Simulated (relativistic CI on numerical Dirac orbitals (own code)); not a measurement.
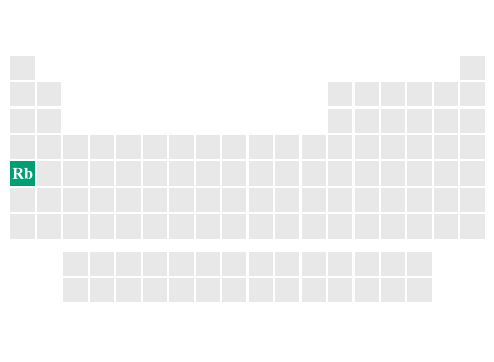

Figure 1. The place of rubidium in the periodic table.

Relativistic CI calculation for Rb⁺

System: Rb⁺.
Method: Dirac-Coulomb-Breit CI, KLI orbitals optimised for each configuration, model QED (radiative potential, 1s self-energy scaled to tabulated hydrogen-like ionisation energies), numerical settings as typed (relativistic CI on numerical Dirac orbitals, in-house).

## Input file
```
atom Rb  Z=37  charge=1  electrons=36
nucleus A=85  rms_radius_fm=4.2036
hamiltonian dirac-coulomb  breit=on  qed=on  c_scale=1
orbitals kli  potential=per-configuration
slater_scale 1
correlation none
mixing on
grid step=0.002 r_max=100.6
scf mixing=0.4 start=green max_iterations=61 tolerance=2e-08 node_fill=0.05
configurations
  [Ar] 3d10 4s2 4p6
  [Ar] 3d10 4s2 4p5 4d
  [Ar] 3d10 4s2 4p5 5s
end
```

Launched within a batch (the task file carries these settings):
```bash
python <driver script> task.json out
```

The program writes its results to a structured record and prints no log; tables and figures of this report are taken from that record.

## What the run reported

| quantity | value |
| --- | --- |
| outcome | refused by the program |
| hardware | 1 CPU thread, shared host |

## Diagnosis

One thing in this input was made wrong on purpose: grid. The program refused the input; the driver noted: the grid has 9214 points, outside 40 to 4096.
